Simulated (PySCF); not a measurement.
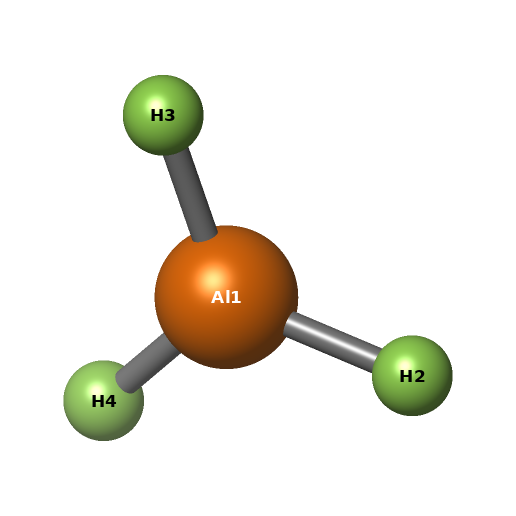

Computed geometry: GFN2-xTB optimisation. No frequency run is at hand to confirm it as a minimum. Method: B3LYP/pcJ-1 indirect spin-spin coupling, non-relativistic, gas phase (PySCF 2.14.0). Isotopes: 27Al, 1H.

Give the spin–spin coupling constants of these pairs, with the number of bonds between them: Al1/H2, Al1/H3, Al1/H4, H2/H4, H2/H3, H3/H4.

```csv
pair,bonds apart,J (Hz)
"Al1, H2",1,288.3
"Al1, H3",1,288.2
"Al1, H4",1,288.2
"H2, H4",2,31.6
"H2, H3",2,31.6
"H3, H4",2,31.6
```

The geometry is semi-empirical. Around Al such bond lengths and angles can be off by a tenth of an ångström or more and by several degrees, and values that hang on the shape move with them.

Cost: the B3LYP/pcJ-1 indirect spin-spin coupling run behind this (4 atoms in its input) took 1 s on one thread (processor not recorded).
